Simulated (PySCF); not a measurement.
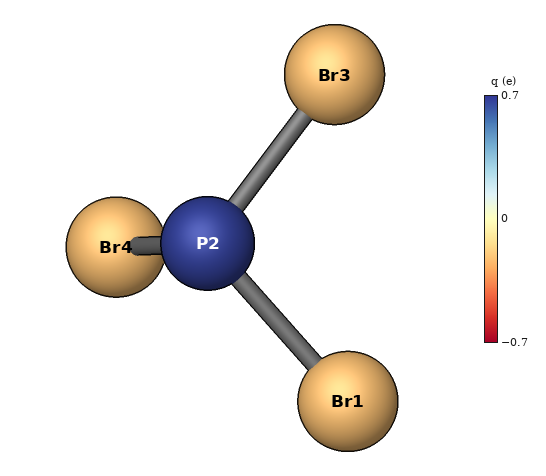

Atoms are coloured by their Mulliken charges. Computed geometry: GFN2-xTB optimisation. No frequency run is at hand to confirm it as a minimum. Level of theory: PBE0/pcSseg-1, gas phase (PySCF 2.14.0).

List the Mulliken charges.

```tsv
atom	value (e)
Br1	−0.22
P2	0.67
Br3	−0.22
Br4	−0.22
```

Mulliken values depend strongly on the basis set and can even reverse the polarity of a bond. The geometry is semi-empirical. Around Br, P such bond lengths and angles can be off by a tenth of an ångström or more and by several degrees, and values that hang on the shape move with them.

Timing: the PBE0/pcSseg-1 NMR shielding run behind this (4 atoms in its input) took 12 s of wall time on one thread of Arm Neoverse V2, with a peak memory of 0.68 GiB. The host was shared with other jobs, which can slow a run.
